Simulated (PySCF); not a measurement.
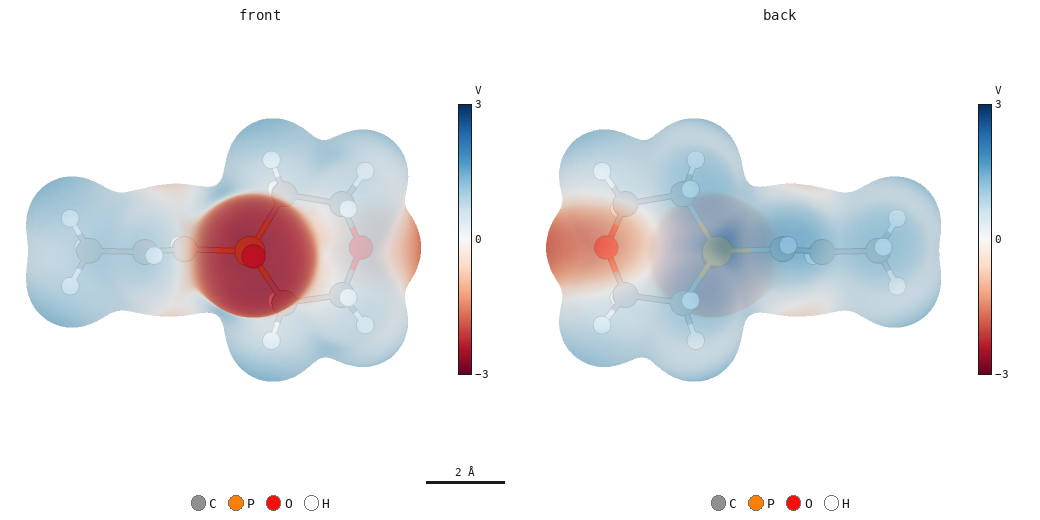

Figure 1: C7H13O2P (SMILES C/C=C/P1(=O)CCOCC1). The molecular electrostatic potential painted on the density surface at 0.004 e/bohr³, seen from the front and from behind; red is negative and blue positive.

Geometry: GFN2-xTB.

Theory: PySCF 2.14.0, PBE0/pcSseg-1, SCF density, gas phase, non-relativistic.

```json
{"atom": "C", "x (Å)": "3.9593", "y (Å)": "-0.3089", "z (Å)": "-0.4584"}
{"atom": "C", "x (Å)": "2.6134", "y (Å)": "0.1818", "z (Å)": "-0.0622"}
{"atom": "C", "x (Å)": "1.4596", "y (Å)": "-0.4052", "z (Å)": "-0.3516"}
{"atom": "P", "x (Å)": "-0.0688", "y (Å)": "0.3605", "z (Å)": "0.2295"}
{"atom": "O", "x (Å)": "0.1087", "y (Å)": "1.6019", "z (Å)": "0.9924"}
{"atom": "C", "x (Å)": "-1.1630", "y (Å)": "0.5484", "z (Å)": "-1.2409"}
{"atom": "C", "x (Å)": "-2.5594", "y (Å)": "0.8425", "z (Å)": "-0.6930"}
{"atom": "O", "x (Å)": "-3.0820", "y (Å)": "-0.2182", "z (Å)": "0.0699"}
{"atom": "C", "x (Å)": "-2.4260", "y (Å)": "-0.4023", "z (Å)": "1.3010"}
{"atom": "C", "x (Å)": "-1.0036", "y (Å)": "-0.9388", "z (Å)": "1.1420"}
{"atom": "H", "x (Å)": "4.5665", "y (Å)": "-0.4816", "z (Å)": "0.4295"}
{"atom": "H", "x (Å)": "4.4675", "y (Å)": "0.4464", "z (Å)": "-1.0568"}
{"atom": "H", "x (Å)": "3.8932", "y (Å)": "-1.2317", "z (Å)": "-1.0299"}
{"atom": "H", "x (Å)": "2.5821", "y (Å)": "1.0992", "z (Å)": "0.5130"}
{"atom": "H", "x (Å)": "1.4001", "y (Å)": "-1.3218", "z (Å)": "-0.9201"}
{"atom": "H", "x (Å)": "-0.8084", "y (Å)": "1.3884", "z (Å)": "-1.8408"}
{"atom": "H", "x (Å)": "-1.1723", "y (Å)": "-0.3579", "z (Å)": "-1.8452"}
{"atom": "H", "x (Å)": "-3.2723", "y (Å)": "0.9913", "z (Å)": "-1.5093"}
{"atom": "H", "x (Å)": "-2.5155", "y (Å)": "1.7591", "z (Å)": "-0.0849"}
{"atom": "H", "x (Å)": "-3.0467", "y (Å)": "-1.1108", "z (Å)": "1.8572"}
{"atom": "H", "x (Å)": "-2.3857", "y (Å)": "0.5491", "z (Å)": "1.8534"}
{"atom": "H", "x (Å)": "-0.5432", "y (Å)": "-1.0836", "z (Å)": "2.1208"}
{"atom": "H", "x (Å)": "-1.0084", "y (Å)": "-1.8805", "z (Å)": "0.5943"}
```

Q: Where is the surface potential most negative and most positive?

A: The most negative region (about −2.5 V) lies over O5, the most positive (about +1.6 V) over C3, P4 and H15. O5 is a likely acceptor of a hydrogen bond.

Timing: the PBE0/pcSseg-1 NMR shielding run behind this (23 atoms in its input) took 55 s on one thread of Arm Neoverse V2, with a peak memory of 1.1 GiB. The host was shared with other jobs, which can slow a run.
